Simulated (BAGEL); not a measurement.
# H2S (SMILES S): levels of theory compared

Wanted: a comparison of 6 runs (HF/STO-3G, HF/def2-SVP, B3LYP/6-31G*, PBE0/def2-SVP, B3LYP/pcseg-2) of H2S. 

The results are computed with BAGEL 1.2.2.

3 further runs of the same task are left out: 3 set aside as unsound or not needed.

### Step 1. The molecule

The species is H2S (3 atoms), meant as a singlet with charge 0. SMILES: `S`. The shape is that of a PBE0-D4/def2-TZVP optimisation.

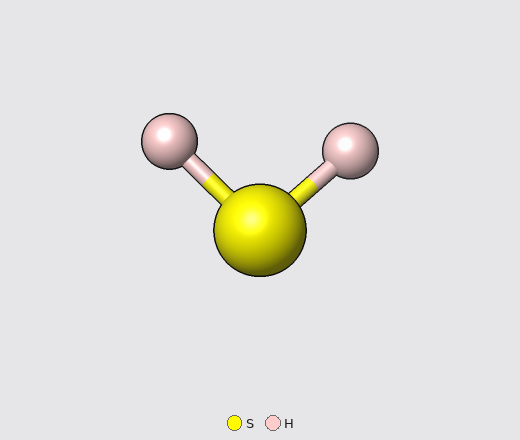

The structure, seen from a chosen angle (sulfur yellow, hydrogen pink).

### Step 2. A single-point energy at HF/STO-3G (run 1)

Contents of input.json:

```json
{ "bagel": [

{
  "title": "molecule",
  "basis": "sto-3g",
  "df_basis": "qzvpp-jkfit",
  "angstrom": true,
  "geometry": [
    { "atom": "S", "xyz": [    0.495500,   -0.280600,    0.243900 ] },
    { "atom": "H", "xyz": [    0.097900,    0.997700,    0.162400 ] },
    { "atom": "H", "xyz": [   -0.593400,   -0.717100,   -0.406300 ] }
  ]
},
{ "title": "hf", "df": false },
{ "title": "print", "file": "orbitals.molden", "orbitals": true }

]}
```

The run is started by

```sh
$ BAGEL_NUM_THREADS=1 BAGEL input.json > input.out
```

The log of the run:

```text
* using 1 threads per process

  ===============================================================
  ===============================================================

  *** Geometry ***

  { "atom" : "S", "xyz" : [      0.936359,     -0.530257,      0.460904 ] },
  { "atom" : "H", "xyz" : [      0.185004,      1.885380,      0.306892 ] },
  { "atom" : "H", "xyz" : [     -1.121363,     -1.355123,     -0.767796 ] },

  Number of auxiliary basis functions:      164

  Since a DF basis is specified, we compute 2- and 3-index integrals:
    o Being stored without compression. Storage requirement is 0.000 GB

  Number of basis functions:       11
  Number of electrons      :       18

    * METHOD: MOLECULE                             0.02

  *** RHF ***

  === Nuclear Repulsion ===
    12.8990794789

      * DIIS with orbital gradients will be used.

  === RHF iteration (sto-3g) ===
      0       -394.29424867          0.01693475           0.00
      1       -394.31111119          0.00236059           0.00
      2       -394.31139573          0.00046670           0.00
      3       -394.31140868          0.00004452           0.00
      4       -394.31140890          0.00000688           0.00
      5       -394.31140890          0.00000024           0.00
      6       -394.31140890          0.00000007           0.00
      7       -394.31140890          0.00000000           0.00
    * SCF iteration converged.

    * Permanent dipole moment:
           (    0.318724,    -0.180519,     0.156883) a.u.

    * METHOD: HF                                   0.04

    * METHOD: PRINT                                0.00

  ===============================================================
```

Wall time 0.26 s (1 thread of Arm Neoverse V2, shared host).

### Step 3. A single-point energy at HF/def2-SVP (run 2)

Contents of calc.json:

```json
{ "bagel" : [

{
  "title" : "molecule",
  "basis" : "svp",
  "df_basis" : "qzvpp-jkfit",
  "angstrom" : false,
  "geometry" : [
    { "atom" : "S", "xyz" : [  0.93635929, -0.53025715,  0.46090420 ] },
    { "atom" : "H", "xyz" : [  0.18500419,  1.88537975,  0.30689152 ] },
    { "atom" : "H", "xyz" : [ -1.12136348, -1.35512260, -0.76779572 ] }
  ]
},
{ "title" : "hf", "df" : false },
{ "title" : "print", "file" : "orbitals.molden", "orbitals" : true }

]}
```

The run is started by

```sh
$ BAGEL_NUM_THREADS=1 BAGEL calc.json > calc.out
```

The log of the run:

```text
* using 1 threads per process

  ===============================================================
  ===============================================================

  *** Geometry ***

  { "atom" : "S", "xyz" : [      0.936359,     -0.530257,      0.460904 ] },
  { "atom" : "H", "xyz" : [      0.185004,      1.885380,      0.306892 ] },
  { "atom" : "H", "xyz" : [     -1.121363,     -1.355123,     -0.767796 ] },

  Number of auxiliary basis functions:      164

  Since a DF basis is specified, we compute 2- and 3-index integrals:
    o Being stored without compression. Storage requirement is 0.001 GB

  Number of basis functions:       28
  Number of electrons      :       18

    * METHOD: MOLECULE                             0.03

  *** RHF ***

  === Nuclear Repulsion ===
    12.8990795272

      * DIIS with orbital gradients will be used.

  === RHF iteration (svp) ===
      0       -398.50883710          0.01783363           0.01
      1       -398.56349209          0.00483721           0.01
      2       -398.56670510          0.00145348           0.01
      3       -398.56702103          0.00027613           0.01
      4       -398.56703128          0.00003668           0.01
      5       -398.56703151          0.00001103           0.01
      6       -398.56703153          0.00000204           0.01
      7       -398.56703153          0.00000026           0.01
      8       -398.56703153          0.00000005           0.01
      9       -398.56703153          0.00000001           0.01
     10       -398.56703153          0.00000000           0.01
    * SCF iteration converged.

    * Permanent dipole moment:
           (    0.419870,    -0.237799,     0.206670) a.u.

    * METHOD: HF                                   0.15

    * METHOD: PRINT                                0.00

  ===============================================================
```

It took 0.39 s on 1 thread of Arm Neoverse V2, shared host.

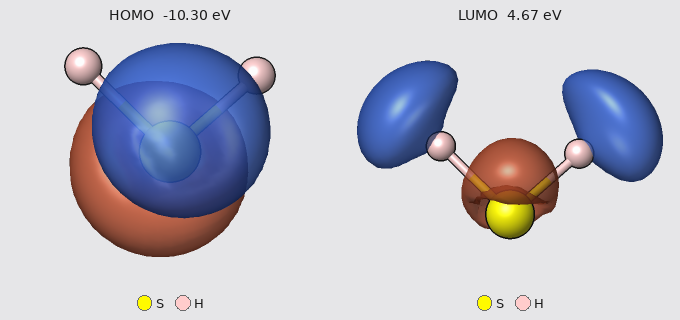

Frontier orbitals of this run, surfaces at ±0.2 Å^-3/2.

Runs 3 to 5 aren't shown in full; the table further down has their settings and results.

### Step 4. The energy at B3LYP/pcseg-2 (density fitting with qzvpp-jkfit) (run 6)

Contents of job.json:

```json
{ "bagel": [

{
  "title": "molecule",
  "basis": "pcseg-2.json",
  "df_basis": "qzvpp-jkfit",
  "angstrom": true,
  "geometry": [
    { "atom": "S", "xyz": [    0.495500,   -0.280600,    0.243900 ] },
    { "atom": "H", "xyz": [    0.097900,    0.997700,    0.162400 ] },
    { "atom": "H", "xyz": [   -0.593400,   -0.717100,   -0.406300 ] }
  ]
},
{ "title": "ks", "xc_func": "b3lyp" },
{ "title": "print", "file": "orbitals.molden", "orbitals": true }

]}
```

The basis set pcseg-2 is read from a file made from the Basis Set Exchange's data (not shown).

The run is started by

```sh
$ BAGEL_NUM_THREADS=1 BAGEL job.json > job.out
```

The log of the run:

```text
* using 1 threads per process

  ===============================================================
  ===============================================================

  *** Geometry ***

  { "atom" : "S", "xyz" : [      0.936359,     -0.530257,      0.460904 ] },
  { "atom" : "H", "xyz" : [      0.185004,      1.885380,      0.306892 ] },
  { "atom" : "H", "xyz" : [     -1.121363,     -1.355123,     -0.767796 ] },

  Number of auxiliary basis functions:      164

  Since a DF basis is specified, we compute 2- and 3-index integrals:
    o Being stored without compression. Storage requirement is 0.005 GB

  Number of basis functions:       62
  Number of electrons      :       18

    * METHOD: MOLECULE                             0.04

  *** Kohn-Sham DFT ***

    * Removing 3075 points whose weight is below 1.00e-10
    * Grid points: 41643

  === Nuclear Repulsion ===
    12.8990794789

       - DIIS with orbital gradients will be used.

  === KS iteration (b3lyp / pcseg-2.json) ===
      0       -367.09999139          0.28378337           0.08
      1       -390.64102982          0.24915230           0.07
      2       -395.52711032          0.09844317           0.08
      3       -398.40343153          0.06355218           0.07
      4       -399.41185297          0.01038450           0.07
      5       -399.43019289          0.00500517           0.08
      6       -399.43513719          0.00086975           0.08
      7       -399.43526987          0.00024521           0.07
      8       -399.43528372          0.00000931           0.06
      9       -399.43528374          0.00000027           0.06
     10       -399.43528374          0.00000019           0.07
     11       -399.43528374          0.00000003           0.07
     12       -399.43528374          0.00000000           0.09
    * SCF iteration converged.

    * Permanent dipole moment:
           (    0.370885,    -0.210061,     0.182563) a.u.

    * METHOD: KS                                   1.07

    * METHOD: PRINT                                0.01

  ===============================================================
```

It took 1.3 s on 1 thread of Arm Neoverse V2, shared host.

### Step 5. All runs side by side

```
run                                                                 level  integral approximation  Cartesian functions  energy (Eh)  dipole moment (D)  HOMO energy (eV)  LUMO energy (eV)  wall time
  1                                                             HF/STO-3G                    none                   no  -394.311409               1.01             -7.55             12.67     0.26 s
  2                                                           HF/def2-SVP                    none                   no  -398.567032               1.33            -10.30              4.67     0.39 s
  3  B3LYP/6-31G* (density fitting with qzvpp-jkfit, spherical functions)             qzvpp-jkfit                   no  -399.382426               1.43             -7.12              0.57     0.79 s
  4  B3LYP/6-31G* (density fitting with qzvpp-jkfit, Cartesian functions)             qzvpp-jkfit                  yes  -399.385365               1.43             -7.12              0.57     0.79 s
  5                      PBE0/def2-SVP (density fitting with qzvpp-jkfit)             qzvpp-jkfit                   no  -399.120271               1.35                 –                 –      1.1 s
  6                      B3LYP/pcseg-2 (density fitting with qzvpp-jkfit)             qzvpp-jkfit                   no  -399.435284               1.18             -7.28              0.07      1.3 s
```

### Step 6. Summary of results

```
            quantity          value
 run 6: total energy  -399.43528 Eh
run 6: dipole moment         1.18 D
  run 6: HOMO energy       -7.28 eV
  run 6: LUMO energy        0.07 eV
run 6: HOMO–LUMO gap        7.34 eV
```

**Reading.** The dipole moment (its size) runs from 1.01 D (HF/STO-3G) to 1.43 D (B3LYP/6-31G*). The two ends differ in method and basis. Over runs 1, 2, 3, 4, 6 the HOMO–LUMO gap runs from 7.34 eV (B3LYP/pcseg-2) to 20.22 eV (HF/STO-3G). Totals of different functionals can't be ranked against each other. In run 1 the basis is minimal, so the values are rough. All runs together took 4.6 s, the longest 1.3 s.
